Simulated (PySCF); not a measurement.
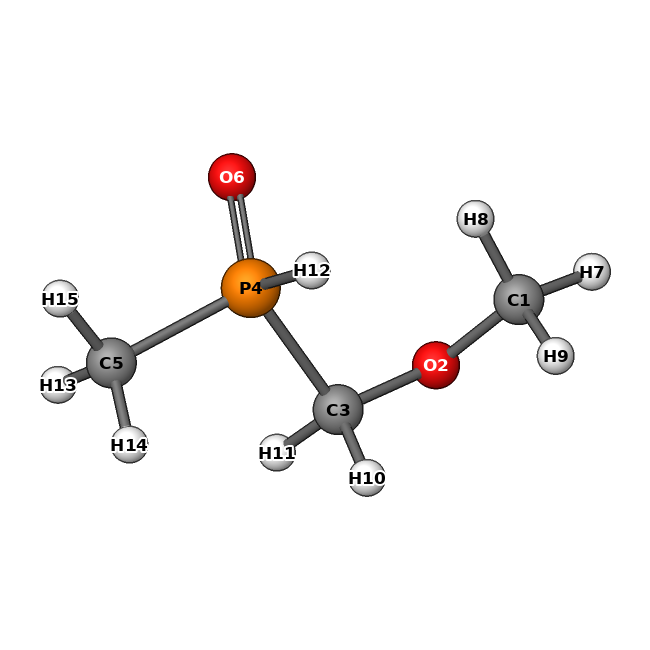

The questions are on isotropic NMR shieldings of the H atoms. Geometry: an end point of a reaction path computed with GFN2-xTB. Properties computed with GIAO PBE0/pcSseg-1 NMR shielding, non-relativistic, gas phase (PySCF 2.14.0).

Give the isotropic NMR shieldings of the H atoms atom by atom.

```tsv
atom	σ (ppm)
H7	27.78
H8	27.54
H9	28.60
H10	28.53
H11	27.58
H12	23.98
H13	30.40
H14	31.22
H15	30.02
```

Run time: the PBE0/pcSseg-1 NMR shielding run behind this (15 atoms in its input) took 14 s on one thread of AMD EPYC 7R13, with a peak memory of 0.74 GiB. The host was shared with other jobs.
